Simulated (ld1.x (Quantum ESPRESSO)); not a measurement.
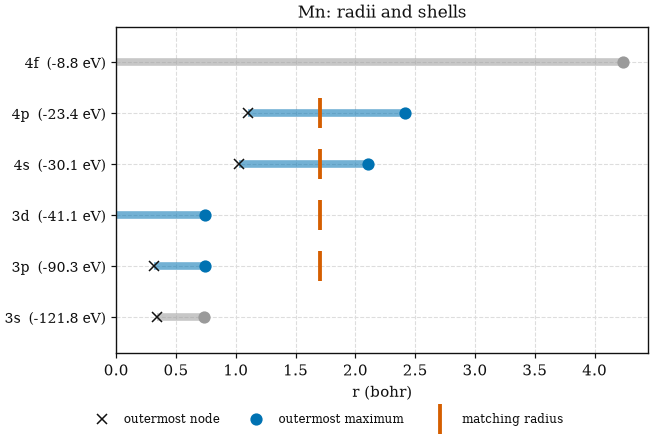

*Outer shells of the all-electron reference atom: each bar runs from the outermost node (or the nucleus) to the outermost maximum of u(r); the tick is the radius chosen for the pseudo-wave. Shells without a tick have no pseudo-wave of their own. Levels, nodes and maxima are from ld1.x, scalar-relativistic.*

- Radii against the shells: 3p: 1.70 bohr, outside the maximum; 3d: 1.70 bohr, outside the maximum; 4s: 1.70 bohr, between node and maximum; 4p: 1.70 bohr, between node and maximum.

**Run report: Mn, pseudopotential generation**

Manganese (Mn, Z = 25), core [Ne] 3s2, reference valence 3p6 3d4 4s0 4p0 (an ion of charge +3), valence charge 13. Computed at this level: PAW potential, revPBE, scalar-relativistic, made with ld1.x (Quantum ESPRESSO) 7.5.

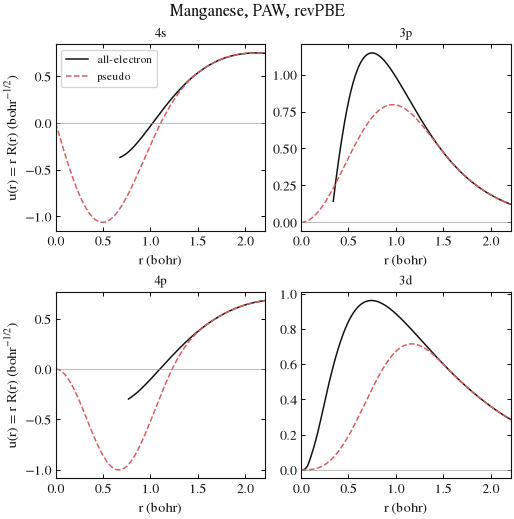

*Partial waves u(r) = r R(r), all-electron (solid) and pseudo (dashed). The innermost oscillations of some all-electron curves aren't drawn. Reference configuration 3p6 3d4 4s0 4p0.*

- Matching radii: 4s at 1.70 bohr; 3p at 1.70 bohr; 4p at 1.70 bohr; 3d at 1.70 bohr. The curves merge smoothly, so the plot gives these only roughly.
- Nodes of the pseudo-waves: 4s has a node at about 1.1 bohr; 3p has no node; 4p has a node at about 1.2 bohr; 3d has no node. A node in 4p is allowed, since a lower shell of the same l is also in the valence. The node in 4s is a flaw: the lowest valence state of a channel should be nodeless.
- Cutoffs needed: 40 Ry (loose) and 60 Ry (tight), as the cutoffs, on a coarse ladder, from which the occupation-weighted sum of valence levels, in a spherical-Bessel basis at the reference potential, stays within 10 and 1 mRy of its value at 400 Ry. The potential isn't sound: its ghost test gives ghost state below the valence levels: s at -127.7 eV.

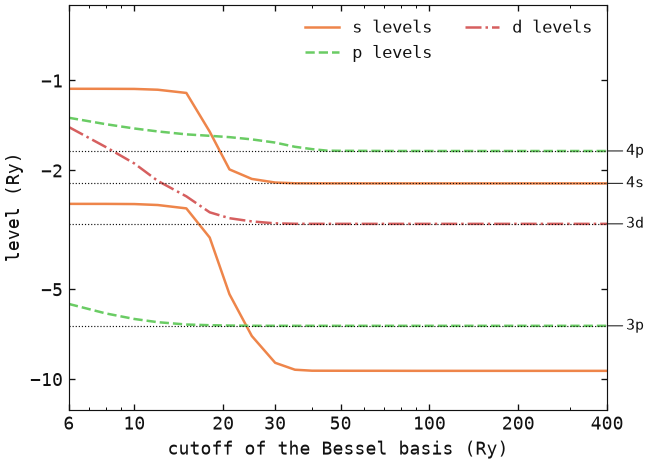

*The pseudo-atom Hamiltonian at the reference potential is diagonalised in spherical Bessel functions (20 bohr box) up to the cutoff. Curves: the lowest levels of each channel that holds a bound state. Dotted lines: the all-electron valence levels.*

- Ghost states: ghost state below the valence levels: s at -127.7 eV. A ghost is a state of the pseudo-atom that lies below a valence level of its channel, or is bound in a channel without one, and matches no all-electron valence level; bound levels above the valence ones can be real empty states. The s ghost lies close to the 3s core level of the all-electron atom (-8.96 Ry), so the potential binds a state that should have stayed in the core. In Ry: s -9.39.
- All-electron valence levels: 4s: -2.21 Ry; 3p: -6.6 Ry; 4p: -1.72 Ry; 3d: -3.0 Ry.
- Onset of the ghost: the lowest s curve lies clearly below the lowest valence level of its channel already at the lowest cutoff, 6 Ry, and ends at -9.39 Ry.

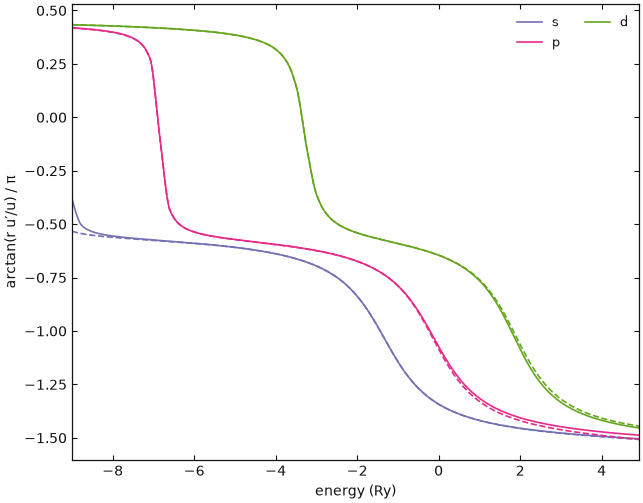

*Unwrapped phase arctan(r u′/u) in units of π against energy, all-electron (solid) and pseudo (dashed); the pseudo phase is matched to the all-electron one at the reference energy. Here u = r R(r).*

- Ghost states: the plot shows none: the two phases stay within 0.49 rad of each other in all channels drawn. The separate test gives: ghost state below the valence levels: s at -127.7 eV. The bound ghosts lie below the range of the plot.
- First channel to depart above its reference energy: the d channel: its phase error passes 0.05 rad 4.6 Ry above its reference energy, against 5.6 Ry for p.
- Poles, where the radial function vanishes at the test radius: s: all-electron at -8.8 and 4.5 Ry, pseudo at 4.4 Ry; p: all-electron at -6.4 Ry, pseudo at -6.4 and 4.5 Ry; d: all-electron at -2.5 Ry, pseudo at -2.5 Ry.
- Range over which the phases agree within 0.05 rad: s: from about -8.5 Ry upwards; p: up to about 3.8 Ry; d: up to about 1.6 Ry.

Input and output of the run follow.

### The input
```
 &input
   title='Mn', zed=25., rel=1, dft='REVPBE', iswitch=3,
   config='[Ar] 3d4 4s0 4p0',
   nld=3, rlderiv=1.85, eminld=-9.0, emaxld=5.0, deld=0.04
 /
 &inputp
   pseudotype=3, lpaw=.true., tm=.true., lloc=-1, rcloc=1.65,
   nlcc=.true., rcore=1.15,
   which_augfun='GAUSS', rmatch_augfun=1.15,
   file_pseudopw='Mn.UPF', file_wfcaegen='ae.wfc', file_wfcncgen='nc.wfc', file_beta='beta', file_chi='chi', file_wfcusgen='us.wfc'
 /
6
4S  1  0   0.00   0.00  1.30  1.70  0.0
4S  1  0   0.00  -1.65  1.30  1.70  0.0
3P  2  1   6.00   0.00  1.35  1.70  0.0
4P  3  1   0.00   0.00  1.35  1.70  0.0
3D  3  2   4.00   0.00  1.30  1.70  0.0
3D  3  2   0.00  -2.60  1.30  1.70  0.0
 &test
   configts(1)='3p6 3d4 4s0 4p0'
 /
```

### Input of the test run
```
 &input
   title='Mn', zed=25., rel=1, dft='REVPBE', iswitch=2,
   config='[Ar] 3d4 4s0 4p0'
 /
 &test
   file_pseudo='Mn.UPF', nconf=8,
   configts(1)='3p6 3d4 4s0 4p0',
   configts(2)='3p6 3d5 4s2 4p0',
   configts(3)='3p6 3d5 4s1 4p0',
   configts(4)='3p6 3d5 4s0 4p0',
   configts(5)='3p5 3d5 4s2 4p0',
   configts(6)='3p6 3d5 4s0 4p2',
   configts(7)='3p6 3d5 4s0 4p1',
   configts(8)='3p6 3d3 4s0 4p0'
 /
```

Run as:
```bash
ld1.x < Mn.in > Mn.out
```

### The program's output
```
     Program LD1 v.7.5
     --------------------------- All-electron run ----------------------------

     Mn
     scalar relativistic calculation

     atomic number is 25.00
     dft =REVPBE   lsd =0 sic =0 latt =0  beta=0.20 tr2=1.0E-14
     Exchange-correlation= REVPBE
                           (   1   4   4   4   0   0   0)
     mesh =1187 r(mesh) = 100.09544 a.u. xmin = -7.00 dx = 0.01250
     1 Ry =  13.60569312 eV, c = 137.03599908

     n l     nl                  e(Ry)          e(Ha)          e(eV)
     1 0     1S 1( 2.00)      -475.3161      -237.6581     -6467.0055
     2 0     2S 1( 2.00)       -57.4109       -28.7055      -781.1156
     2 1     2P 1( 6.00)       -49.0352       -24.5176      -667.1581
     3 0     3S 1( 2.00)        -8.9558        -4.4779      -121.8493
     3 1     3P 1( 6.00)        -6.6338        -3.3169       -90.2570
     3 2     3D 1( 4.00)        -3.0211        -1.5105       -41.1038
     4 0     4S 1( 0.00)        -2.2108        -1.1054       -30.0796
     4 1     4P 1( 0.00)        -1.7219        -0.8610       -23.4280

     final scf error:  6.2E-15 reached in  23 iterations

     Etot =   -2312.737301 Ry,   -1156.368650 Ha,  -31466.393990 eV

     Ekin =    2338.434793 Ry,    1169.217396 Ha,   31816.026177 eV
     Encl =   -5462.203365 Ry,   -2731.101682 Ha,  -74317.062755 eV
     Eh   =     913.303413 Ry,     456.651707 Ha,   12426.125972 eV
     Exc  =    -102.272142 Ry,     -51.136071 Ha,   -1391.483383 eV

     normalization and overlap integrals

     s(1S/1S) =  1.000000  <r> =   0.0609  <r2> =    0.0050  r(max) =   0.0400
     s(2S/2S) =  1.000000  <r> =   0.2793  <r2> =    0.0921  r(max) =   0.2331
     s(2P/2P) =  1.000000  <r> =   0.2471  <r2> =    0.0751  r(max) =   0.1885
     s(3S/3S) =  1.000000  <r> =   0.8438  <r2> =    0.8196  r(max) =   0.7361
     s(3P/3P) =  1.000000  <r> =   0.8888  <r2> =    0.9266  r(max) =   0.7454
     s(3D/3D) =  1.000000  <r> =   1.0442  <r2> =    1.3676  r(max) =   0.7454
     s(4S/4S) =  1.000000  <r> =   2.3548  <r2> =    6.2434  r(max) =   2.1035
     s(4P/4P) =  1.000000  <r> =   2.6876  <r2> =    8.1525  r(max) =   2.4136

     ------------------------ End of All-electron run ------------------------

     --------------------- Generating PAW atomic setup --------------------

      Generating local potential from pseudized AE potential:
      Matching radius rcloc =   1.6500

      Local pseudo, rcloc= 1.659 Estimated cut-off energy=     8.35 Ry

      Computing core charge for nlcc:

       r > 1.15 : true rho core
       r < 1.15 : rho core = a sin(br)/r    a=   2.18  b=   2.28

      Integrated core pseudo-charge :   1.47
      Wfc-us  4S rcutus= 1.701  Estimated cut-off energy=    40.97 Ry
      Wfc-us  4S rcutus= 1.701  Estimated cut-off energy=    41.55 Ry
      Wfc-us  3P rcutus= 1.701  Estimated cut-off energy=    29.98 Ry
      Wfc-us  4P rcutus= 1.701  Estimated cut-off energy=    57.31 Ry
      Wfc-us  3D rcutus= 1.701  Estimated cut-off energy=    40.86 Ry
      Wfc-us  3D rcutus= 1.701  Estimated cut-off energy=    46.85 Ry

     Required augmentation: GAUSS   radius:    1.150000
     Message from routine us2paw:
     GAUSS augmentation functions are ususally harder than BESSEL; use BESSEL instead unless you have discontinuity in local potential

     Estimated PAW energy = -225.134007 Ryd

     The PAW screened D coefficients
     2.52513     2.61408     0.00000     0.00000     0.00000     0.00000
     2.61408     2.70992     0.00000     0.00000     0.00000     0.00000
     0.00000     0.00000    -4.67431     0.17310     0.00000     0.00000
     0.00000     0.00000     0.17310    -1.42256     0.00000     0.00000
     0.00000     0.00000     0.00000     0.00000    -2.77498    -1.50484
     0.00000     0.00000     0.00000     0.00000    -1.50484    -0.81481

     The PAW descreened D coefficients (US)
    -3.82760    -4.06338     0.00000     0.00000     0.00000     0.00000
    -4.06338    -4.31181     0.00000     0.00000     0.00000     0.00000
     0.00000     0.00000     3.16378    -3.06214     0.00000     0.00000
     0.00000     0.00000    -3.06214    -7.78041     0.00000     0.00000
     0.00000     0.00000     0.00000     0.00000     5.01660     2.90907
     0.00000     0.00000     0.00000     0.00000     2.90907     1.68756

     ------------------- End of pseudopotential generation -------------------

     --------------------------- All-electron run ----------------------------

     Mn
     scalar relativistic calculation

     atomic number is 25.00
     dft = SLA  PW   REVX PBC   lsd =0 sic =0 latt =0  beta=0.20 tr2=1.0E-14
     Exchange-correlation=  SLA  PW   REVX PBC
                           (   1   4   4   4   0   0   0)
     mesh =1187 r(mesh) = 100.09544 a.u. xmin = -7.00 dx = 0.01250
     1 Ry =  13.60569312 eV, c = 137.03599908

     n l     nl                  e(Ry)          e(Ha)          e(eV)
     1 0     1S 1( 2.00)      -475.3161      -237.6581     -6467.0055
     2 0     2S 1( 2.00)       -57.4109       -28.7055      -781.1156
     2 1     2P 1( 6.00)       -49.0352       -24.5176      -667.1581
     3 0     3S 1( 2.00)        -8.9558        -4.4779      -121.8493
     3 1     3P 1( 6.00)        -6.6338        -3.3169       -90.2570
     3 2     3D 1( 4.00)        -3.0211        -1.5105       -41.1038
     4 0     4S 1( 0.00)        -2.2108        -1.1054       -30.0796
     4 1     4P 1( 0.00)        -1.7219        -0.8610       -23.4280

     final scf error:  6.2E-15 reached in  23 iterations

     Etot =   -2312.737301 Ry,   -1156.368650 Ha,  -31466.393990 eV

     Ekin =    2338.434793 Ry,    1169.217396 Ha,   31816.026177 eV
     Encl =   -5462.203365 Ry,   -2731.101682 Ha,  -74317.062755 eV
     Eh   =     913.303413 Ry,     456.651707 Ha,   12426.125972 eV
     Exc  =    -102.272142 Ry,     -51.136071 Ha,   -1391.483383 eV

     normalization and overlap integrals

     s(1S/1S) =  1.000000  <r> =   0.0609  <r2> =    0.0050  r(max) =   0.0400
     s(2S/2S) =  1.000000  <r> =   0.2793  <r2> =    0.0921  r(max) =   0.2331
     s(2P/2P) =  1.000000  <r> =   0.2471  <r2> =    0.0751  r(max) =   0.1885
     s(3S/3S) =  1.000000  <r> =   0.8438  <r2> =    0.8196  r(max) =   0.7361
     s(3P/3P) =  1.000000  <r> =   0.8888  <r2> =    0.9266  r(max) =   0.7454
     s(3D/3D) =  1.000000  <r> =   1.0442  <r2> =    1.3676  r(max) =   0.7454
     s(4S/4S) =  1.000000  <r> =   2.3548  <r2> =    6.2434  r(max) =   2.1035
     s(4P/4P) =  1.000000  <r> =   2.6876  <r2> =    8.1525  r(max) =   2.4136

     ------------------------ End of All-electron run ------------------------

     Computing logarithmic derivative in   1.84484

       Warning: n=1, l=0 expected 0 nodes, found 1
       Setting wfc to zero for this iteration
       (This warning will only be printed once per wavefunction)

       Zero norm: self consistency problem; state:  3 (l=  0, j=0.0)
     Computing logarithmic derivative in   1.84484
     Computing the partial wave expansion
     R is outside the sphere for l=    0 j= 0.00
     R is outside the sphere for l=    0 j= 0.00
     R is outside the sphere for l=    1 j= 0.00
     R is outside the sphere for l=    1 j= 0.00
     R is outside the sphere for l=    2 j= 0.00
     R is outside the sphere for l=    2 j= 0.00

     ---------------------- Testing the pseudopotential ----------------------

     Mn
     scalar relativistic calculation

     atomic number is 25.00   valence charge is 13.00
     dft = SLA  PW   REVX PBC   lsd =0 sic =0 latt =0  beta=0.20 tr2=1.0E-14
     mesh =1187 r(mesh) = 100.09544 xmin = -7.00 dx = 0.01250

     n l     nl             e AE (Ry)        e PS (Ry)    De AE-PS (Ry)
     2 1     3P   1( 6.00)       -6.63376       -6.63377        0.00000
     3 2     3D   1( 4.00)       -3.02108       -3.02108        0.00000
     1 0     4S   1( 0.00)       -2.21081       -2.21081        0.00000
     3 1     4P   1( 0.00)       -1.72192       -1.72192       -0.00000

     eps = 5.5E-18  iter =  4

     Etot =   -2312.737301 Ry,   -1156.368650 Ha,  -31466.393990 eV
     Etotps =  -225.134009 Ry,    -112.567004 Ha,   -3063.104236 eV

     Ekin =     184.894367 Ry,      92.447183 Ha,    2515.616012 eV
     Encl =    -403.631190 Ry,    -201.815595 Ha,   -5491.682104 eV
     Ehrt =      95.874955 Ry,      47.937478 Ha,    1304.445222 eV
     Ecxc =    -102.272141 Ry,     -51.136070 Ha,   -1391.483365 eV
     (Ecc =      -1.416469 Ry,      -0.708235 Ha,     -19.272045 eV)

     ---------------------- End of pseudopotential test ----------------------
```

### Output of the test run (extracts)
```
     ---------------------- Testing the pseudopotential ----------------------

     Mn
     scalar relativistic calculation

     atomic number is 25.00   valence charge is 13.00
     dft =SLA  PW   REVX PBC   lsd =0 sic =0 latt =0  beta=0.20 tr2=1.0E-14
     mesh =1187 r(mesh) = 100.09544 xmin = -7.00 dx = 0.01250

     n l     nl             e AE (Ry)        e PS (Ry)    De AE-PS (Ry)
     2 1     3P   1( 6.00)       -6.63376       -6.63377        0.00000
     3 2     3D   1( 4.00)       -3.02108       -3.02108        0.00000
     1 0     4S   1( 0.00)       -2.21081       -2.21081        0.00000
     3 1     4P   1( 0.00)       -1.72192       -1.72192       -0.00000

     eps = 5.6E-18  iter =  4

     Etot =   -2312.737301 Ry,   -1156.368650 Ha,  -31466.393990 eV
     Etotps =  -225.134009 Ry,    -112.567004 Ha,   -3063.104236 eV

     Ekin =     184.894367 Ry,      92.447183 Ha,    2515.616012 eV
     Encl =    -403.631190 Ry,    -201.815595 Ha,   -5491.682104 eV
     Ehrt =      95.874955 Ry,      47.937478 Ha,    1304.445222 eV
     Ecxc =    -102.272141 Ry,     -51.136070 Ha,   -1391.483365 eV
     (Ecc =      -1.416469 Ry,      -0.708235 Ha,     -19.272045 eV)

     ---------------------- End of pseudopotential test ----------------------
```

### Key numbers

- outcome: generated, with a ghost state; ld1.x warns of wrong node counts
- cutoffs needed: 40 Ry and 60 Ry (the cutoffs, on a coarse ladder, from which the occupation-weighted sum of valence levels, in a spherical-Bessel basis at the reference potential, stays within 10 and 1 mRy of its value at 400 Ry); ghost states and empty shells don't enter this sum
- ghost test: ghost state below the valence levels: s at -127.7 eV (spherical-Bessel basis up to 400 Ry, 20 bohr box)
- configuration tests: test run stopped at test 1 of 7 (negative rho)
- lowest eigenvalue of the overlap operator S in a Bessel basis (separate test): 0.039 (s channel)
- range over which the phases arctan(r u′/u) at the test radius agree within 0.05 rad (a looser test near the poles than one of phase shifts): s: from about -8.5 Ry upwards; p: up to about 3.8 Ry; d: up to about 1.6 Ry
- hardware: 1 CPU thread, shared host
- wall time: 0.84 s

### Notes

The potential has a bound ghost state, so it can't be used as it stands. ld1.x warns that it found 1 node in place of 0 for 4s. It picks states by counting nodes, so it can end on another state than the one meant. The reference test prints no difference at all for 4s, which can mean that ld1.x kept the all-electron value without solving for the state; the Bessel test puts 4s at −2.2120 Ry against −2.2108 Ry. The overlap operator is close to singular, which makes the set fragile in plane-wave runs.
